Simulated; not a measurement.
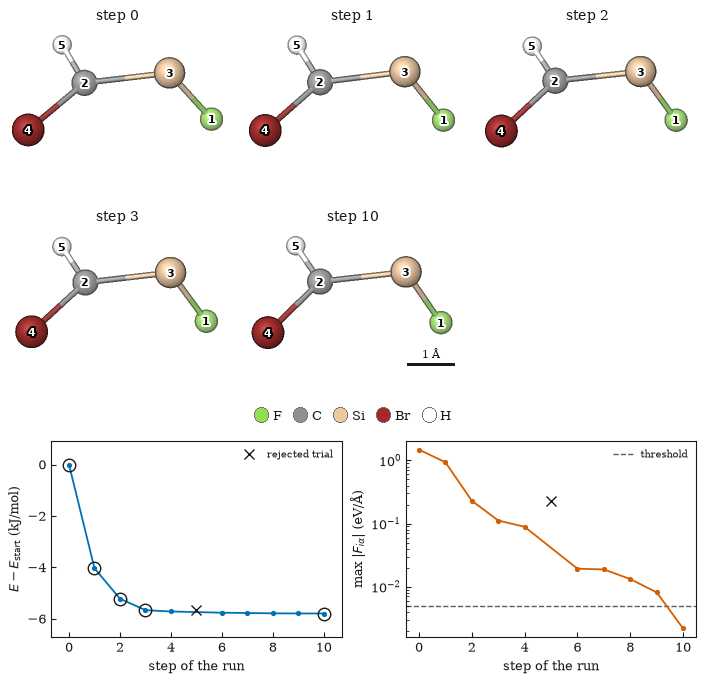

Frames of a relaxation of CHBrFSi (charge +1), marked on the history of the run. A ball-and-stick model, seen at a tilt.



These are results of RKS PBE0-D4/def2-TZVP, not measurements. Settings: force threshold 0.005 eV/Å; at most 200 steps.

### Describe the path.

Over 9 accepted moves (10 points after the start) the energy falls by 5.79 kJ/mol. Largest force component: 1.5 eV/Å at the start, 0.0022 eV/Å at the end. The line search rejected the trial step at point 5 of the run, counted from 0. F1 moves most after the best rigid fit: 0.14 Å. Largest moves by element: F 0.14 Å, Br 0.12 Å, Si 0.05 Å, C 0.05 Å, H 0.03 Å. Among the contacts that change: F1–Si3 1.616 → 1.574 Å, C2–Br4 1.806 → 1.781 Å, C2–H5 1.116 → 1.096 Å, C2–Si3 1.949 → 1.965 Å. Among the angles between lasting bonds that change: F1–Si3–C2 105.3° → 100.9°, Si3–C2–H5 120.0° → 123.4°. Cost: 49 s on 2 threads of Intel Xeon Platinum 8259CL @ 2.50GHz, on a shared host. From step 0 to 1: F1 moves most (0.07 Å), energy −4.03 kJ/mol. From step 1 to 2: F1 moves most (0.05 Å), energy −1.18 kJ/mol. From step 2 to 3: C2 moves most (0.03 Å), energy −0.45 kJ/mol. From step 3 to 10: F1 moves most (0.04 Å), energy −0.13 kJ/mol.
